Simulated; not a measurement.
```xyz
7

C    -0.8812   -0.6013   -0.5566
C    -1.6876   -1.4527    0.0985
Ca   -1.6032    1.0852    0.8488
Cl   -1.8203    3.3630    1.8505
H    -0.3152   -1.0568   -1.3698
H    -2.3314   -1.1365    0.9550
H    -1.8344   -2.5176   -0.0877
```

Geometry: B3LYP-D3(BJ)/6-311G**.

Level of theory: isolated molecule in a Gaussian basis; Kohn-Sham density functional theory, functional PBE0.

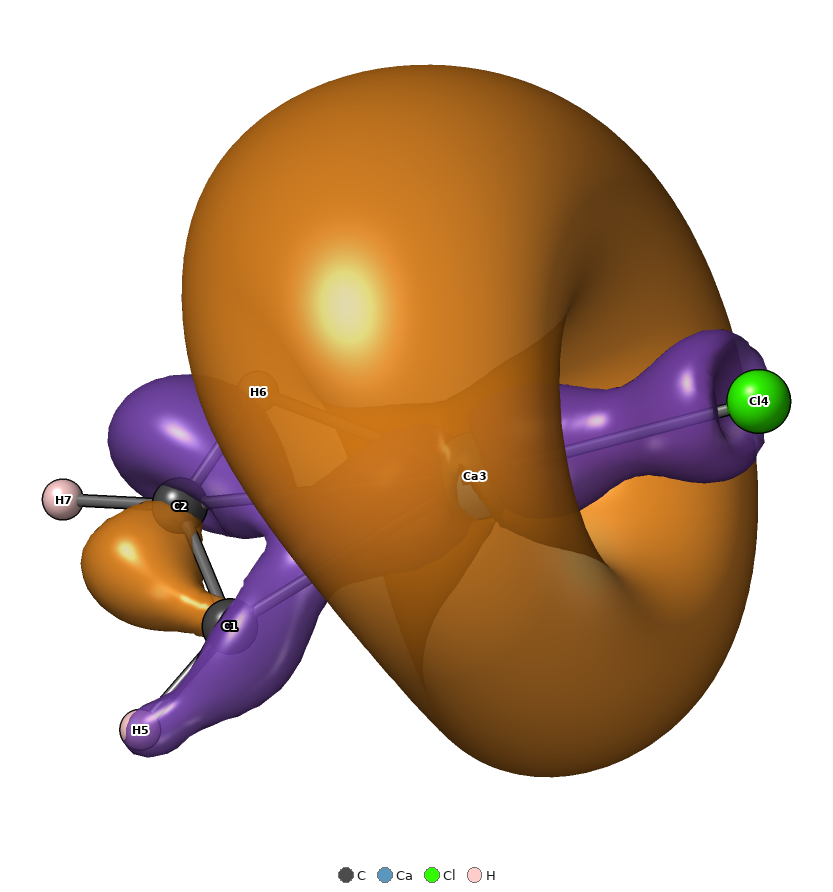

C2H3CaCl. One frontier orbital at ±0.06 Å⁻³ᐟ² (orange and purple are the two phases), seen at a tilt.

Q: Which orbital is it: HOMO or LUMO?

A: The LUMO, at −1.70 eV. It lies mainly on Ca3 (about 85 %).

Time and hardware: the run behind this (7 atoms in its input) took 5.4 s on 2 threads of Arm Neoverse V2. The host was shared, so the time is rough. The program was a development build.
